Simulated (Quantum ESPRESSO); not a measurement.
# W(100), stepped through the number of layers, part 6 of 7

Aim: how the results for W(100) change with the number of layers.

Quantum ESPRESSO 7.5; plane-wave DFT, PBE, GBRV ultrasoft pseudopotentials.

So far. Step 6 (Relaxing the ions, 5 layers): The relaxation lowers the energy by 59 meV an atom. On the free atoms the largest force ends at 0.009 eV/Å. Step 7 (Self-consistent run, 5 layers): Inside the slab this potential holds the local part of the pseudopotentials, which can be repulsive at the nuclei; only its value in the vacuum has a meaning of its own.

## (9) Relaxing the ions, 12 layers

System of this step: W(100), 12 layers. The cell holds 12 atoms: 12 W. Cell: a = 3.182 Å, b = 3.182 Å, c = 33.614 Å, α = 90.0°, β = 90.0°, γ = 90.0°. It derives from W. Vacuum lies along c.

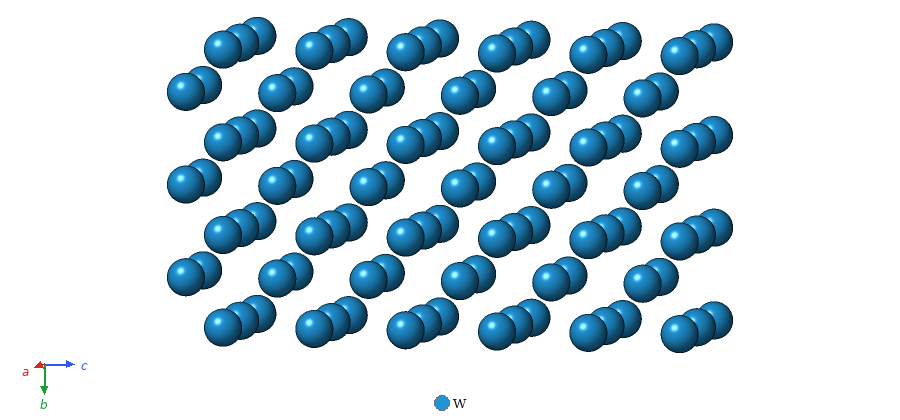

The cell of this step (tungsten blue). 2×3×1 cells are drawn. Some periodic images of atoms are drawn too.

The input, m6.relax.in:

```
&control
  prefix = 'm6.relax'
  outdir = './out'
  pseudo_dir = './pseudo'
  nstep = 40
  forc_conv_thr = 0.001
  calculation = 'relax'
/
&system
  ibrav = 0
  nat = 12
  ntyp = 1
  ecutwfc = 40
  ecutrho = 200
  occupations = 'smearing'
  smearing = 'mv'
  degauss = 0.02
/
&electrons
  conv_thr = 1e-08
  mixing_beta = 0.4
  electron_maxstep = 120
  mixing_mode = 'local-TF'
/
&ions
/
ATOMIC_SPECIES
  W   183.8400  w_pbe_v1.2.uspp.F.UPF
CELL_PARAMETERS angstrom
  3.18214897600000 0.00000000000000 0.00000000000000
  0.00000000000000 3.18214897600000 0.00000000000000
  0.00000000000000 0.00000000000000 33.61396608192405
ATOMIC_POSITIONS crystal
  W   0.500000000000 0.500000000000 0.239664469742
  W   0.000000000000 0.000000000000 0.286998202516
  W   0.500000000000 0.500000000000 0.334331935291 0 0 0
  W   0.000000000000 0.000000000000 0.381665668065 0 0 0
  W   0.500000000000 0.500000000000 0.428999400839 0 0 0
  W   0.000000000000 0.000000000000 0.476333133613 0 0 0
  W   0.500000000000 0.500000000000 0.523666866387 0 0 0
  W   0.000000000000 0.000000000000 0.571000599161 0 0 0
  W   0.500000000000 0.500000000000 0.618334331935 0 0 0
  W   0.000000000000 0.000000000000 0.665668064709 0 0 0
  W   0.500000000000 0.500000000000 0.713001797484
  W   0.000000000000 0.000000000000 0.760335530258
K_POINTS automatic
  10 10 1 0 0 0
```

Command:

```
$ OMP_NUM_THREADS=1 mpirun -n 4 pw.x -nk 4 -in m6.relax.in > m6.relax.out
```

The log of the run:

```text
[banner, memory and clock lines left out]
Program PWSCF v.7.5 starts
[...]
Message from routine setup:
[...]
number of electrons       =       168.00
     number of Kohn-Sham states=          101
     kinetic-energy cutoff     =      40.0000  Ry
     charge density cutoff     =     200.0000  Ry
[...]
number of k points=    21  Marzari-Vanderbilt smearing, width (Ry)=  0.0200
[...]
Dense  grid:   109797 G-vectors     FFT dimensions: (  30,  30, 288)
[...]
negative rho (up, down):  7.804E-01 0.000E+00
     Starting wfcs are  156 randomized atomic wfcs
[...]
negative rho (up, down):  7.781E-01 0.000E+00
[...]
estimated scf accuracy    <       7.83833556 Ry
[...]
negative rho (up, down):  7.807E-01 0.000E+00
[...]
estimated scf accuracy    <       1.43188463 Ry
[...]
negative rho (up, down):  7.943E-01 0.000E+00
[...]
estimated scf accuracy    <       0.23477696 Ry
[...]
negative rho (up, down):  8.118E-01 0.000E+00
[...]
estimated scf accuracy    <       0.05328962 Ry
[...]
negative rho (up, down):  8.120E-01 0.000E+00
[...]
estimated scf accuracy    <       0.03166157 Ry
[...]
negative rho (up, down):  8.095E-01 0.000E+00
[...]
estimated scf accuracy    <       0.01867628 Ry
[...]
negative rho (up, down):  8.095E-01 0.000E+00
[...]
estimated scf accuracy    <       0.03255941 Ry
[...]
negative rho (up, down):  8.037E-01 0.000E+00
[...]
estimated scf accuracy    <       0.02138009 Ry
[...]
negative rho (up, down):  8.068E-01 0.000E+00
[...]
estimated scf accuracy    <       0.00348130 Ry
[...]
negative rho (up, down):  8.135E-01 0.000E+00
[...]
estimated scf accuracy    <       0.00209499 Ry
[...]
negative rho (up, down):  8.109E-01 0.000E+00
[...]
estimated scf accuracy    <       0.00144076 Ry
[...]
negative rho (up, down):  8.096E-01 0.000E+00
[...]
estimated scf accuracy    <       0.00009642 Ry
[...]
negative rho (up, down):  8.098E-01 0.000E+00
[...]
estimated scf accuracy    <       0.00002343 Ry
[...]
negative rho (up, down):  8.096E-01 0.000E+00
[...]
estimated scf accuracy    <       0.00000445 Ry
[...]
negative rho (up, down):  8.094E-01 0.000E+00
[...]
estimated scf accuracy    <       0.00000142 Ry
[...]
negative rho (up, down):  8.095E-01 0.000E+00
[...]
estimated scf accuracy    <       0.00000189 Ry
[...]
negative rho (up, down):  8.095E-01 0.000E+00
[...]
estimated scf accuracy    <       0.00000012 Ry
[...]
negative rho (up, down):  8.095E-01 0.000E+00
[...]
estimated scf accuracy    <       0.00000002 Ry
[...]
negative rho (up, down):  8.095E-01 0.000E+00
[...]
the Fermi energy is    10.8418 ev
!    total energy              =   -1909.24812571 Ry
     estimated scf accuracy    <          9.8E-09 Ry
     smearing contrib. (-TS)   =       0.00214904 Ry
     internal energy E=F+TS    =   -1909.25027475 Ry
[...]
one-electron contribution =  -19613.81983864 Ry
     hartree contribution      =    9836.59952618 Ry
     xc contribution           =    -494.31370906 Ry
     ewald contribution        =    8362.28374677 Ry
     convergence has been achieved in  19 iterations
     negative rho (up, down):  8.095E-01 0.000E+00
[...]
Total force =     0.128022     Total SCF correction =     0.000077
[...]
negative rho (up, down):  8.041E-01 0.000E+00
[...]
negative rho (up, down):  8.045E-01 0.000E+00
[...]
estimated scf accuracy    <       0.02756536 Ry
[...]
negative rho (up, down):  8.047E-01 0.000E+00
[...]
estimated scf accuracy    <       0.00302189 Ry
[...]
negative rho (up, down):  8.048E-01 0.000E+00
[...]
estimated scf accuracy    <       0.00039691 Ry
[...]
negative rho (up, down):  8.048E-01 0.000E+00
[...]
estimated scf accuracy    <       0.00003857 Ry
[...]
negative rho (up, down):  8.048E-01 0.000E+00
[...]
estimated scf accuracy    <       0.00001838 Ry
[...]
negative rho (up, down):  8.049E-01 0.000E+00
[...]
estimated scf accuracy    <       0.00000258 Ry
[...]
negative rho (up, down):  8.049E-01 0.000E+00
[...]
estimated scf accuracy    <       0.00000186 Ry
[...]
negative rho (up, down):  8.051E-01 0.000E+00
[...]
estimated scf accuracy    <       0.00000102 Ry
[...]
negative rho (up, down):  8.051E-01 0.000E+00
[...]
estimated scf accuracy    <       0.00000078 Ry
[...]
negative rho (up, down):  8.051E-01 0.000E+00
[...]
estimated scf accuracy    <       0.00000018 Ry
[...]
negative rho (up, down):  8.051E-01 0.000E+00
[...]
estimated scf accuracy    <       0.00000003 Ry
[...]
negative rho (up, down):  8.051E-01 0.000E+00
[...]
the Fermi energy is    10.8551 ev
!    total energy              =   -1909.26178477 Ry
     estimated scf accuracy    <          8.3E-09 Ry
     smearing contrib. (-TS)   =       0.00234771 Ry
     internal energy E=F+TS    =   -1909.26413248 Ry
[...]
one-electron contribution =  -19629.76150404 Ry
     hartree contribution      =    9844.71552745 Ry
     xc contribution           =    -494.37553285 Ry
     ewald contribution        =    8370.15737695 Ry
     convergence has been achieved in  12 iterations
     negative rho (up, down):  8.051E-01 0.000E+00
[...]
Total force =     0.084610     Total SCF correction =     0.000460
[...]
negative rho (up, down):  8.056E-01 0.000E+00
[...]
negative rho (up, down):  8.061E-01 0.000E+00
[...]
estimated scf accuracy    <       0.01791538 Ry
[...]
negative rho (up, down):  8.064E-01 0.000E+00
[...]
estimated scf accuracy    <       0.00285154 Ry
[...]
negative rho (up, down):  8.065E-01 0.000E+00
[...]
estimated scf accuracy    <       0.00033135 Ry
[...]
negative rho (up, down):  8.065E-01 0.000E+00
[...]
estimated scf accuracy    <       0.00003338 Ry
[...]
negative rho (up, down):  8.065E-01 0.000E+00
[...]
estimated scf accuracy    <       0.00001766 Ry
[...]
negative rho (up, down):  8.066E-01 0.000E+00
[...]
estimated scf accuracy    <       0.00000279 Ry
[...]
negative rho (up, down):  8.066E-01 0.000E+00
[...]
estimated scf accuracy    <       0.00000149 Ry
[...]
negative rho (up, down):  8.067E-01 0.000E+00
[...]
estimated scf accuracy    <       0.00000085 Ry
[...]
negative rho (up, down):  8.068E-01 0.000E+00
[...]
estimated scf accuracy    <       0.00000030 Ry
[...]
negative rho (up, down):  8.068E-01 0.000E+00
[...]
estimated scf accuracy    <       0.00000018 Ry
[...]
negative rho (up, down):  8.068E-01 0.000E+00
[...]
estimated scf accuracy    <       0.00000001 Ry
[...]
negative rho (up, down):  8.068E-01 0.000E+00
[...]
estimated scf accuracy    <       0.00000002 Ry
[...]
negative rho (up, down):  8.068E-01 0.000E+00
[...]
the Fermi energy is    10.8597 ev
!    total energy              =   -1909.26949499 Ry
     estimated scf accuracy    <          4.7E-10 Ry
     smearing contrib. (-TS)   =       0.00252903 Ry
     internal energy E=F+TS    =   -1909.27202402 Ry
[...]
one-electron contribution =  -19662.60908707 Ry
     hartree contribution      =    9861.25347247 Ry
     xc contribution           =    -494.45113222 Ry
     ewald contribution        =    8386.53472279 Ry
     convergence has been achieved in  13 iterations
     negative rho (up, down):  8.068E-01 0.000E+00
[...]
Total force =     0.037036     Total SCF correction =     0.000094
[...]
negative rho (up, down):  8.109E-01 0.000E+00
[...]
negative rho (up, down):  8.113E-01 0.000E+00
[...]
estimated scf accuracy    <       0.00333837 Ry
[...]
negative rho (up, down):  8.118E-01 0.000E+00
[...]
estimated scf accuracy    <       0.00121472 Ry
[...]
negative rho (up, down):  8.116E-01 0.000E+00
[...]
estimated scf accuracy    <       0.00006289 Ry
[...]
negative rho (up, down):  8.116E-01 0.000E+00
[...]
estimated scf accuracy    <       0.00001743 Ry
[...]
negative rho (up, down):  8.117E-01 0.000E+00
[...]
estimated scf accuracy    <       0.00001034 Ry
[...]
negative rho (up, down):  8.117E-01 0.000E+00
[...]
estimated scf accuracy    <       0.00000111 Ry
[...]
negative rho (up, down):  8.118E-01 0.000E+00
[...]
estimated scf accuracy    <       0.00000148 Ry
[...]
negative rho (up, down):  8.119E-01 0.000E+00
[...]
estimated scf accuracy    <       0.00000034 Ry
[...]
the Fermi energy is    10.8568 ev
!    total energy              =   -1909.27190533 Ry
     estimated scf accuracy    <          2.6E-10 Ry
     smearing contrib. (-TS)   =       0.00271314 Ry
     internal energy E=F+TS    =   -1909.27461847 Ry
[...]
one-electron contribution =  -19758.82823552 Ry
     hartree contribution      =    9909.42633967 Ry
     xc contribution           =    -494.53605064 Ry
     ewald contribution        =    8434.66332802 Ry
     convergence has been achieved in  13 iterations
     negative rho (up, down):  8.119E-01 0.000E+00
[...]
Total force =     0.014115     Total SCF correction =     0.000032
[...]
negative rho (up, down):  8.093E-01 0.000E+00
[...]
negative rho (up, down):  8.093E-01 0.000E+00
[...]
estimated scf accuracy    <       0.00964178 Ry
[...]
negative rho (up, down):  8.094E-01 0.000E+00
[...]
estimated scf accuracy    <       0.00055522 Ry
[...]
negative rho (up, down):  8.094E-01 0.000E+00
[...]
estimated scf accuracy    <       0.00002486 Ry
[...]
negative rho (up, down):  8.094E-01 0.000E+00
[...]
estimated scf accuracy    <       0.00000895 Ry
[...]
negative rho (up, down):  8.094E-01 0.000E+00
[...]
estimated scf accuracy    <       0.00001682 Ry
[...]
negative rho (up, down):  8.094E-01 0.000E+00
[...]
estimated scf accuracy    <       0.00000504 Ry
[...]
negative rho (up, down):  8.094E-01 0.000E+00
[...]
estimated scf accuracy    <       0.00000061 Ry
[...]
negative rho (up, down):  8.094E-01 0.000E+00
[...]
estimated scf accuracy    <       0.00000087 Ry
[...]
negative rho (up, down):  8.095E-01 0.000E+00
[...]
estimated scf accuracy    <       0.00000037 Ry
[...]
negative rho (up, down):  8.095E-01 0.000E+00
[...]
estimated scf accuracy    <       0.00000015 Ry
[...]
negative rho (up, down):  8.095E-01 0.000E+00
[...]
estimated scf accuracy    <       0.00000015 Ry
[...]
negative rho (up, down):  8.095E-01 0.000E+00
[...]
estimated scf accuracy    <          8.8E-09 Ry
[...]
negative rho (up, down):  8.095E-01 0.000E+00
[...]
estimated scf accuracy    <       0.00000004 Ry
[...]
negative rho (up, down):  8.095E-01 0.000E+00
[...]
estimated scf accuracy    <       0.00000004 Ry
[...]
negative rho (up, down):  8.095E-01 0.000E+00
[...]
estimated scf accuracy    <          3.6E-10 Ry
[...]
negative rho (up, down):  8.095E-01 0.000E+00
[...]
estimated scf accuracy    <          6.0E-10 Ry
[...]
negative rho (up, down):  8.095E-01 0.000E+00
[...]
```

Wall time 75 min (4 MPI ranks of Arm Neoverse N1, shared host); peak memory 1.7 GiB; 4.9 h of CPU time.

The steps of the relaxation:

```
step  energy less that of the first step (eV)  largest force (eV/Å)
   1                                   0.0000                1.6759
   2                                  -0.1858                1.2252
   3                                  -0.2907                0.6429
   4                                  -0.3144                0.3361
   5                                  -0.3189                0.2801
   6                                  -0.3235                0.2309
   7                                  -0.3288                0.1630
   8                                  -0.3333                0.0572
   9                                  -0.3339                0.0026
```

The atoms that moved most (Å):

```
atom     dx     dy      dz  length
 W12  0.000  0.000  -0.146   0.146
  W1  0.000  0.000   0.146   0.146
  W2  0.000  0.000  -0.036   0.036
 W11  0.000  0.000   0.036   0.036
```

The relaxation lowers the energy by 28 meV an atom. On the free atoms the largest force ends at 0.003 eV/Å.

Read from the output:

- free energy: -25976.9780 eV
- Fermi energy: 10.86 eV

## (10) SCF with pw.x, 12 layers

The input, m6.esm.in:

```
&control
  prefix = 'm6.esm'
  outdir = './out'
  pseudo_dir = './pseudo'
  calculation = 'scf'
  tprnfor = .true.
/
&system
  ibrav = 0
  nat = 12
  ntyp = 1
  ecutwfc = 40
  ecutrho = 200
  occupations = 'smearing'
  smearing = 'mv'
  degauss = 0.02
  assume_isolated = 'esm'
  esm_bc = 'bc1'
/
&electrons
  conv_thr = 1e-08
  mixing_beta = 0.25
  electron_maxstep = 160
  mixing_mode = 'local-TF'
  mixing_ndim = 12
/
ATOMIC_SPECIES
  W   183.8400  w_pbe_v1.2.uspp.F.UPF
CELL_PARAMETERS angstrom
  3.18214897600000 0.00000000000000 0.00000000000000
  0.00000000000000 3.18214897600000 0.00000000000000
  0.00000000000000 0.00000000000000 33.61396608192405
ATOMIC_POSITIONS crystal
  W   0.500000000000 0.500000000000 -0.255984544400
  W   0.000000000000 0.000000000000 -0.214074827400
  W   0.500000000000 0.500000000000 -0.165668064700
  W   0.000000000000 0.000000000000 -0.118334331900
  W   0.500000000000 0.500000000000 -0.071000599200
  W   0.000000000000 0.000000000000 -0.023666866400
  W   0.500000000000 0.500000000000 0.023666866400
  W   0.000000000000 0.000000000000 0.071000599200
  W   0.500000000000 0.500000000000 0.118334331900
  W   0.000000000000 0.000000000000 0.165668064700
  W   0.500000000000 0.500000000000 0.214074827400
  W   0.000000000000 0.000000000000 0.255984544400
K_POINTS automatic
  10 10 1 0 0 0
```

Command:

```
$ OMP_NUM_THREADS=1 mpirun -n 4 pw.x -nk 4 -in m6.esm.in > m6.esm.out
```

The log of the run:

```text
[banner, memory and clock lines left out]
Program PWSCF v.7.5 starts

          URL

     Message from routine setup:
     using ibrav=0 with symmetry is DISCOURAGED, use correct ibrav instead

     G-vector sticks info

     bravais-lattice index     =            0
     lattice parameter (alat)  =       6.0134  a.u.
     unit-cell volume          =    2296.9808 (a.u.)^3
     number of atoms/cell      =           12
     number of atomic types    =            1
     number of electrons       =       168.00
     number of Kohn-Sham states=          101
     kinetic-energy cutoff     =      40.0000  Ry
     charge density cutoff     =     200.0000  Ry
     scf convergence threshold =      1.0E-08
     mixing beta               =       0.2500
     number of iterations used =           12  local-TF  mixing
     Exchange-correlation= SLA  PW   PBE  PBE
                           (   1   4   3   4   0   0   0)

     Effective Screening Medium Method
     Boundary Conditions: Vacuum-Slab-Vacuum
     total charge in unit cell        =   0.0000
     grid points for fit at edges     =        4

     celldm(1)=   6.013390  celldm(2)=   0.000000  celldm(3)=   0.000000
     celldm(4)=   0.000000  celldm(5)=   0.000000  celldm(6)=   0.000000

     crystal axes: (cart. coord. in units of alat)
               a(1) = (   1.000000   0.000000   0.000000 )
               a(2) = (   0.000000   1.000000   0.000000 )
               a(3) = (   0.000000   0.000000  10.563291 )

     reciprocal axes: (cart. coord. in units 2 pi/alat)
               b(1) = (  1.000000  0.000000  0.000000 )
               b(2) = (  0.000000  1.000000  0.000000 )
               b(3) = (  0.000000  0.000000  0.094667 )

     PseudoPot. # 1 for W  read from file:
     ./pseudo/w_pbe_v1.2.uspp.F.UPF
     Pseudo is Ultrasoft + core correction, Zval = 14.0
     Generated by new atomic code, or converted to UPF format
     Using radial grid of  923 points,  8 beta functions with:
                l(1) =   0
                l(2) =   0
                l(3) =   0
                l(4) =   1
                l(5) =   1
                l(6) =   2
                l(7) =   2
                l(8) =   3
     Q(r) pseudized with  6 coefficients,  rinner =    1.350   1.350   1.350
                                                       1.350   1.350   1.350
                                                       1.350

     atomic species   valence    mass     pseudopotential
     W                14.00   183.84000     W ( 1.00)

     16 Sym. Ops., with inversion, found ( 8 have fractional translation)

   Cartesian axes

     site n.     atom                  positions (alat units)
         1        W      tau(   1) = (   0.5000000   0.5000000  -2.7040393  )
         2        W      tau(   2) = (   0.0000000   0.0000000  -2.2613347  )
[...]
iteration # 17     ecut=    40.00 Ry     beta= 0.25
     Davidson diagonalization with overlap
     ethr =  6.70E-06,  avg # of iterations =  1.0

     negative rho (up, down):  8.022E-01 0.000E+00

     total energy              =   -1909.28550839 Ry
     estimated scf accuracy    <       0.02354797 Ry

     iteration # 18     ecut=    40.00 Ry     beta= 0.25
     Davidson diagonalization with overlap
     ethr =  6.70E-06,  avg # of iterations =  1.0

     negative rho (up, down):  8.000E-01 0.000E+00

     total energy              =   -1909.26818661 Ry
     estimated scf accuracy    <       0.01554568 Ry

     iteration # 19     ecut=    40.00 Ry     beta= 0.25
     Davidson diagonalization with overlap
     ethr =  6.70E-06,  avg # of iterations =  9.7

     negative rho (up, down):  8.000E-01 0.000E+00

     total energy              =   -1909.27585884 Ry
     estimated scf accuracy    <       0.01485625 Ry

     iteration # 20     ecut=    40.00 Ry     beta= 0.25
     Davidson diagonalization with overlap
     ethr =  6.70E-06,  avg # of iterations =  1.6

     negative rho (up, down):  8.018E-01 0.000E+00

     total energy              =   -1909.27639133 Ry
     estimated scf accuracy    <       0.00862204 Ry

     iteration # 21     ecut=    40.00 Ry     beta= 0.25
     Davidson diagonalization with overlap
     ethr =  5.13E-06,  avg # of iterations =  3.1

     negative rho (up, down):  8.026E-01 0.000E+00

     total energy              =   -1909.27813610 Ry
     estimated scf accuracy    <       0.02018488 Ry

     iteration # 22     ecut=    40.00 Ry     beta= 0.25
     Davidson diagonalization with overlap
     ethr =  5.13E-06,  avg # of iterations =  1.4

     negative rho (up, down):  8.029E-01 0.000E+00

     total energy              =   -1909.27763525 Ry
     estimated scf accuracy    <       0.02371614 Ry

     iteration # 23     ecut=    40.00 Ry     beta= 0.25
     Davidson diagonalization with overlap
     ethr =  5.13E-06,  avg # of iterations =  1.0

     negative rho (up, down):  8.037E-01 0.000E+00

     total energy              =   -1909.27877681 Ry
     estimated scf accuracy    <       0.02289635 Ry

     iteration # 24     ecut=    40.00 Ry     beta= 0.25
     Davidson diagonalization with overlap
     ethr =  5.13E-06,  avg # of iterations =  2.0

     negative rho (up, down):  8.065E-01 0.000E+00

     total energy              =   -1909.26619536 Ry
     estimated scf accuracy    <       0.02862835 Ry

     iteration # 25     ecut=    40.00 Ry     beta= 0.25
     Davidson diagonalization with overlap
     ethr =  5.13E-06,  avg # of iterations =  7.4

     negative rho (up, down):  8.065E-01 0.000E+00

     total energy              =   -1909.27154386 Ry
     estimated scf accuracy    <       0.00072307 Ry

     iteration # 26     ecut=    40.00 Ry     beta= 0.25
     Davidson diagonalization with overlap
     ethr =  4.30E-07,  avg # of iterations =  9.7

     negative rho (up, down):  8.061E-01 0.000E+00

     total energy              =   -1909.27250318 Ry
     estimated scf accuracy    <       0.00046834 Ry

     iteration # 27     ecut=    40.00 Ry     beta= 0.25
     Davidson diagonalization with overlap
     ethr =  2.79E-07,  avg # of iterations =  2.7

     negative rho (up, down):  8.059E-01 0.000E+00

     total energy              =   -1909.27300435 Ry
     estimated scf accuracy    <       0.00019065 Ry

     iteration # 28     ecut=    40.00 Ry     beta= 0.25
     Davidson diagonalization with overlap
```

The job ended after 18 min (4 MPI ranks; peak memory 1.6 GiB).

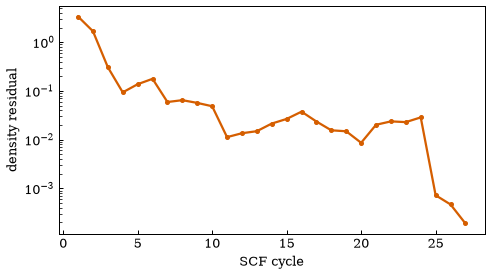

Residual by cycle in this run.

The run was cut off at its time limit.

After 27 cycles the residual stands at 1.9e-4.

(Part 6 of 7 ends here.)

[Logs are printed without paths, hosts, clocks, repeated set-up lines and the standing remarks that a program may print on its own settings, such as how far it seeks lower states.]

[Hosts, paths, dates, database ids (printed as entryN), source tags and the programs' standing remarks are cut or masked in the printed files.]

[Maps of the electrostatic potential energy from the unnamed code leave out the sawtooth potential of an applied field or a dipole correction, so their vacuum need not be flat; planar profiles and work functions include it.]
